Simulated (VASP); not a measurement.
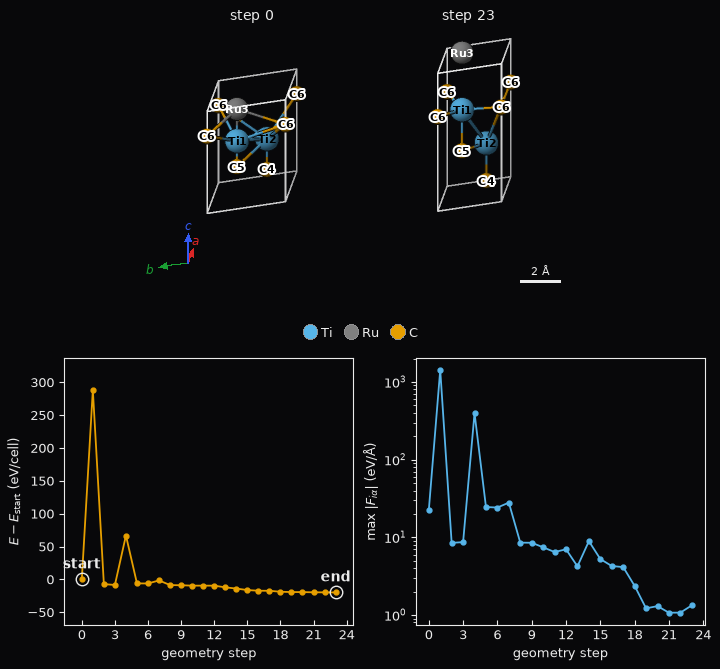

First and last geometry of a relaxation of crystalline Ti₂RuC₃ (a generated structure, set up in P3m1), with the history of the run. Style: ball-and-stick. Shown: the cell of the calculation, from a free direction.

The run lets cell and atoms move.

These are results of Kohn-Sham DFT of a periodic cell, PBE, VASP PAW PBE potentials, recommended (VASP 6.6.1), not measurements.

Input file:
```
SYSTEM = Ti2RuC3
  PREC = Normal
  ENCUT = 520
  EDIFF = 1E-4
  ISMEAR = 0
  SIGMA = 0.15
  LREAL = .False.
  LASPH = .True.
  NELM = 60
  ALGO = Fast
  ISIF = 3
  LWAVE = .False.
  LCHARG = .False.
  GGA = PE
  IBRION = 2
  NSW = 24
  EDIFFG = -0.08
```

Run as
```bash
cat potpaw_PBE.64/Ti_sv/POTCAR potpaw_PBE.64/Ru_pv/POTCAR potpaw_PBE.64/C/POTCAR > POTCAR
mpirun -np 1 vasp_std > vasp.out
```

**What do the curves and the structures tell?**

The relaxation stopped without meeting its thresholds, so the last structure isn't shown to be converged. The atom that moves furthest relative to the cell is Ru3 (1.34 Å along +c). Largest moves by element: Ru 1.34 Å, Ti 0.94 Å, C 0.72 Å. The drawn cell changes as follows: a = b 4.252 → 3.455 Å (−18.8 %), c 5.496 → 7.438 Å (+35.3 %); the volume changes by −10.7 %. Near-neighbour distances that change, for instance: Ti1–Ru3 1.722 → 3.078 Å, Ti2–Ru3 3.970 → 2.785 Å, Ru3–C6 2.554 → 3.459 Å, Ru3–C4 2.859 → 1.996 Å. New bonds form, among them: Ti2–Ru3 (3.97 → 2.79 Å). Bonds break, among them: Ti1–Ru3 (1.72 → 3.08 Å). Among the angles between lasting bonds that change: Ti2–C5–Ru3 106.7° → 84.1°, Ti1–C5–Ti2 73.3° → 95.9°, Ti1–C6–Ti1 106.2° → 118.5°. The space group stays P3m1 (No. 156). After 23 geometry steps the energy has fallen by 19.788 eV per cell of the calculation. The largest force component goes from 22 to 1.3 eV/Å. The pressure goes from 35.36 to 1.03 GPa. At step 1 the optimiser overshot: the energy rose above the start, and later steps came back. The volume changes by over a tenth within one run on a fixed set of plane waves, so the end point should be relaxed again from the new cell.

Cost: the PBE cell relaxation behind this (6 atoms in its input) lasted 16 min of wall time on one MPI rank of Intel Xeon Platinum 8259CL (Skylake/Cascade Lake). The host was shared with other jobs.
